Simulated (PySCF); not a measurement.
# BH$_{4}$O$_{6}$PSi: what the fields show

```xyz
13

O     0.9788    0.0393    2.2969
P     1.1207   -0.1816    0.8565
O     2.5504   -0.7123    0.3987
O     0.8687    1.0929   -0.1028
Si   -0.6676    1.6369   -0.5390
O    -1.5792    0.2482   -0.5841
B    -1.1809   -1.0188   -0.2732
O    -2.0205   -2.0503   -0.4808
O     0.0953   -1.2738    0.2274
H     2.6535   -0.7737   -0.5590
H    -0.5519    2.2366   -1.8873
H    -1.2123    2.5698    0.4723
H    -1.6392   -2.8858   -0.1924
```

Geometry: PBE0-D3(BJ)/def2-SVP.

Theory: PBE0/pcSseg-1, SCF density, gas phase, non-relativistic in PySCF 2.14.0.

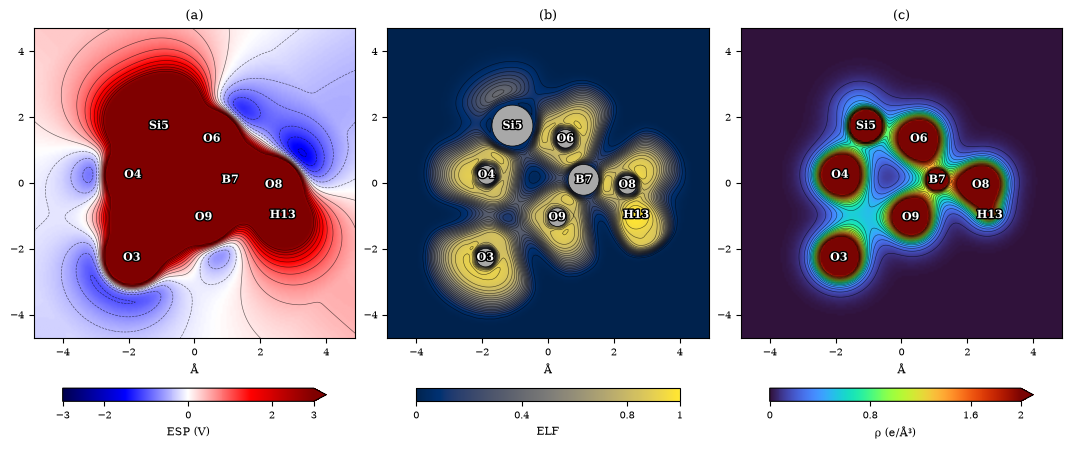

Figure 1. (a) electrostatic potential; (b) electron localisation function; (c) total electron density on the plane of atoms O4, Si5 and O6. Grey discs cover the atomic cores in the ELF map.

> Describe what can be read from this map.

- The plane passes through O, Si, B and H nuclei.
- B–O (1.35 Å): ρ is about 2.2 e/Å³ halfway; the ELF peaks at about 0.90 between the atoms (a short, strongly polar bond).
- Si–O (1.66 Å): ρ at the midpoint is about 1.1 e/Å³; the ELF peaks at about 0.85 between the atoms (a shared but strongly polarised pair).
- O–H (0.96 Å): ρ is about 3.7 e/Å³ halfway; the ELF climbs to about 1 towards the hydrogen, as it does in any bond to H (an ordinary covalent bond to hydrogen).
- B–O (1.39 Å): the density is about 1.9 e/Å³ at the midpoint; the ELF peaks at about 0.90 between the atoms: a polar covalent bond.
- The ELF also peaks beside O3, O9, O4, O8 and O6, away from the bonds: lone-pair regions.
- In this plane, outside the dense part of the molecule, the potential is most negative (−1.6 V) near O8.

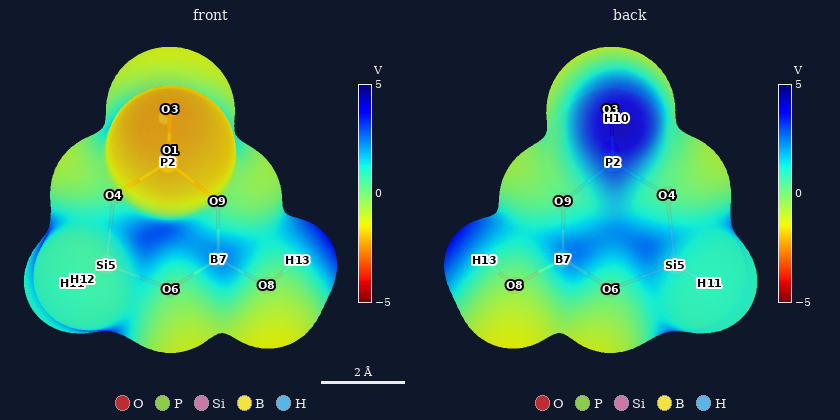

Figure 2. The electrostatic potential painted on the density surface at 0.004 e/bohr³, seen from the front and from behind; red is negative and blue positive.

> Where is the surface potential most negative and most positive?

The most negative region (about −2.2 V, or −51 kcal/mol for a unit charge) lies over O1, the most positive (about +4.1 V, or +95 kcal/mol for a unit charge) over H10. O1 is a likely acceptor of a hydrogen bond.

The PBE0/pcSseg-1 NMR shielding run behind this (13 atoms in its input) took 56 s of wall time on one thread of Arm Neoverse V1, with a peak memory of 0.95 GiB. The host was shared, so the time is rough.
